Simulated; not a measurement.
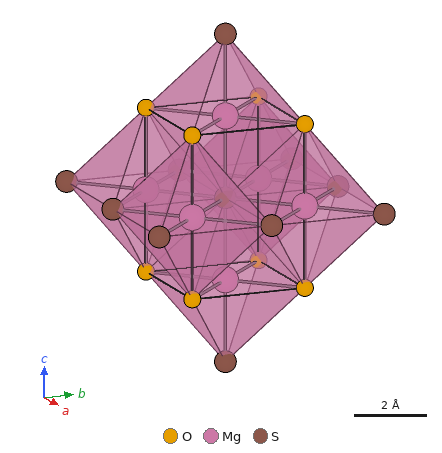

View slightly off an axis, drawn as a polyhedral model. The frame is the conventional unit cell; atoms at its boundary are shown with their periodic copies. Some atoms of the next cells are drawn as well.

Mg$_{2}$SO, space group P4/mmm (No. 123), a = 3.408 Å, b = 3.408 Å, c = 4.734 Å, α = 90.00°, β = 90.00°, γ = 90.00°. The initial geometry was a structure type filled with these elements by a generator (whether the compound takes this form wasn't checked). The cell was then strained or its atoms displaced on purpose. A calculation with the program used it as input.

This one geometry was computed with an electronic-structure code (DFT, plane waves, PAW) at three levels of theory: HSE06, r2SCAN and PBE. It was relaxed with r2SCAN and then strained.

Q: Which level gives the highest pressure at this volume, and what does that say about its equilibrium volume?

A: Highest: PBE (3.0 GPa), which points to the largest equilibrium volume. Lowest, with the smallest volume: HSE06 (0.3 GPa) and r2SCAN (0.7 GPa). Levels within 0.5 GPa of each other can't be told apart.

Q: How does the band gap change with the level of theory?

A: PBE: a gap of 3.23 eV, direct; r2SCAN: a gap of 4.02 eV, direct; HSE06: a gap of 4.56 eV, direct.

Q: Collect the results in a table.

A:
| level | cutoff (eV) | k-mesh of the run's cell | gap (eV) | pressure (GPa) |
| --- | --- | --- | --- | --- |
| HSE06 | 420 | 6×6×4 | 4.56 | 0.3 |
| r2SCAN | 500 | 8×8×6 | 4.02 | 0.7 |
| PBE | 420 | 8×8×6 | 3.23 | 3.0 |

Gaps are taken on the k-mesh, the band path or extra points of each run.

Wall times with 4 atoms in the input: PBE single point, 1.9 s; r2SCAN single point, 5.2 s; HSE06 single point, 51 s. They ran on 4 threads of Arm Neoverse N1. Launch command: `dft run input.yaml --threads 4 --pin off --max-ram 3686MiB --backend cpu --events-out ev --progress --plain --runs-dir out`. Each time covers all that its run computed. The hosts were shared with other jobs. The program was a development build.
